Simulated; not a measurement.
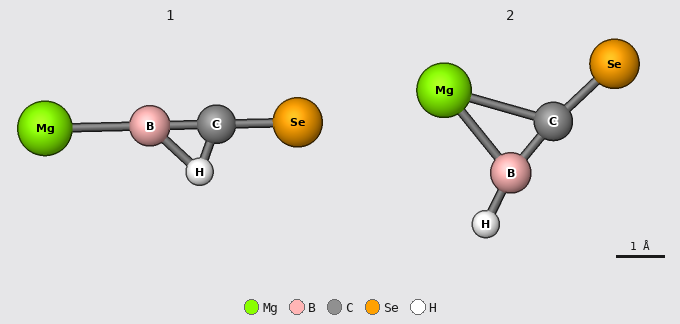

Two geometries of CHBMgSe, drawn at one scale. One is the start of a relaxation, the other its converged end. The picture is a ball-and-stick view, seen face on.

The calculation used RKS PBE-D4/def2-SVP. (force threshold 0.03 eV/Å; at most 250 steps)

Which geometry has the lower energy?

Structure 2 is the relaxed one. The energy falls by 184.4 kJ/mol in 20 geometry steps. Largest force component: 3.7 eV/Å at the start, 0.019 eV/Å at the end. The H atom moves most after the best rigid fit: 1.58 Å. By element the largest moves are H 1.58 Å, Mg 1.48 Å, Se 1.32 Å, B 1.08 Å, C 0.09 Å. Among the contacts that change: H–Se 2.308 → 4.321 Å, C–H 1.060 → 2.584 Å, C–Mg 3.605 → 2.386 Å, B–H 1.423 → 1.199 Å. Bonds break, among them: C–H (1.06 → 2.58 Å). Bond angles that change, for instance: C–B–H 44.1° → 166.4°, Mg–B–C 179.9° → 78.5°, Mg–B–H 135.9° → 115.1°. Cost: 45 s on 2 threads of Arm Neoverse V2 (shared host).
